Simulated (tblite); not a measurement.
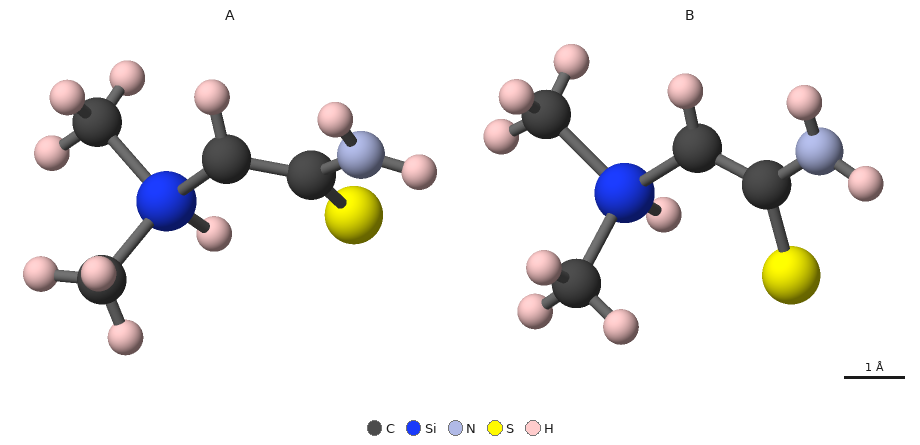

Two geometries of C4H10NSSi (multiplicity 2), drawn at one scale. One is the start of a relaxation, the other its converged end. A ball-and-stick model, seen at a tilt.

These are results of GFN2-xTB geometry optimisation, gas phase in tblite 0.8.0, not measurements. 

Which geometry has the lower energy?

Structure B is the relaxed one. The energy falls by 24.4 kcal/mol in 152 geometry steps. The S atom moves most after the best rigid fit: 1.34 Å. By element the largest moves are S 1.34 Å, H 0.92 Å, C 0.43 Å, Si 0.21 Å, N 0.13 Å. Some distances before and after: S–Si 3.174 → 3.268 Å, C–C 1.458 → 1.370 Å, C–S 1.641 → 1.710 Å, H–N 1.068 → 1.006 Å. Bond angles that change, for instance: Si–C–C 114.3° → 123.0°, H–C–H 114.2° → 107.7°, Si–C–H 114.9° → 120.4°. Among other motions, groups turn about C–Si by about 45°. Cost: 1.3 s on 1 thread of Arm Neoverse V1, on a shared host.
